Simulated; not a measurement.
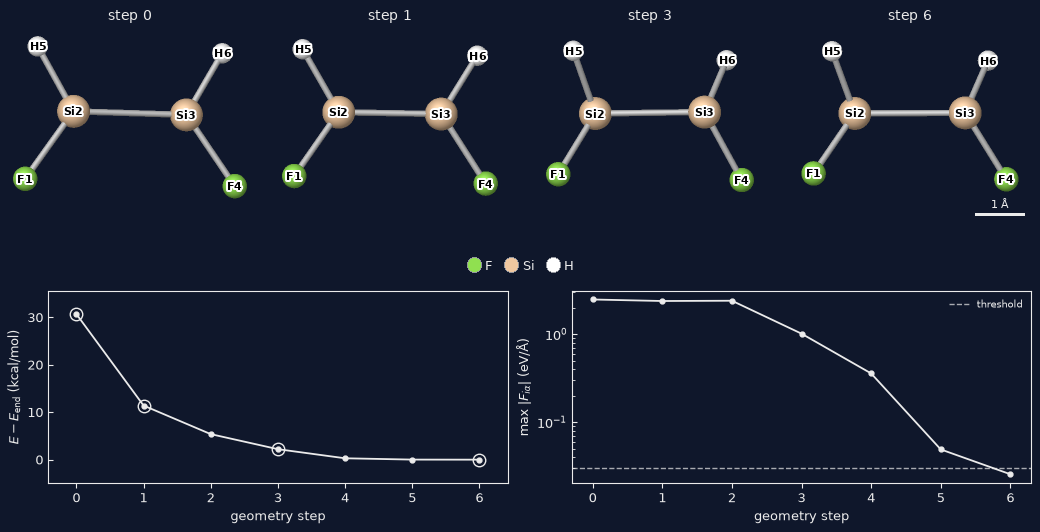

Frames of a relaxation of Si$_{2}$H$_{2}$F$_{2}$, marked on the history of the run. A ball-and-stick model, seen at a tilt.

Computed with RKS PBE-D4/def2-SVP.

The input:
```yaml
crystal:
  periodic: [false, false, false]
  atoms:
    - {symbol: F, position_ang: [-0.875285, 0.437410, -2.445143]}
    - {symbol: Si, position_ang: [0.240706, 0.479785, -1.069752]}
    - {symbol: Si, position_ang: [-0.166766, -0.450784, 1.096128]}
    - {symbol: F, position_ang: [-1.584891, -1.402335, 1.567717]}
    - {symbol: H, position_ang: [1.489906, 1.316677, -1.339979]}
    - {symbol: H, position_ang: [0.896329, -0.380752, 2.191030]}
basis:
  gaussian: {orbitals: def2-SVP}
hamiltonian: {xc: pbe, dispersion: d4}
relax: {f_tol: 0.03, max_steps: 250}
```

Run as
```bash
dft run in.yaml --threads 2 --pin off --events-out ev --progress --plain --max-ram 4352MiB
```

**Describe the path.**

Over 6 geometry steps the energy falls by 30.7 kcal/mol. Largest force component: 2.5 eV/Å at the start, 0.026 eV/Å at the end. The largest moves after the best rigid fit, 0.38 Å, are those of H5 and H6. By element the largest moves are H 0.38 Å, Si 0.34 Å, F 0.25 Å. Near-neighbour distances that change, for instance: F1–Si2 1.772 → 1.645 Å, Si2–Si3 2.392 → 2.267 Å, Si2–H5 1.528 → 1.519 Å. Among the angles between lasting bonds that change: Si2–Si3–H6 120.8° → 106.6°, F4–Si3–H6 113.0° → 106.5°, Si2–Si3–F4 125.9° → 120.0°. The run took 7 s on 2 threads of Arm Neoverse V2, with other jobs on the host. From step 0 to 1: F atoms move most (0.19 Å), energy −19.3 kcal/mol. From step 1 to 3: H atoms move most (0.33 Å), energy −9.20 kcal/mol. From step 3 to 6: F atoms move most (0.10 Å), energy −2.21 kcal/mol.
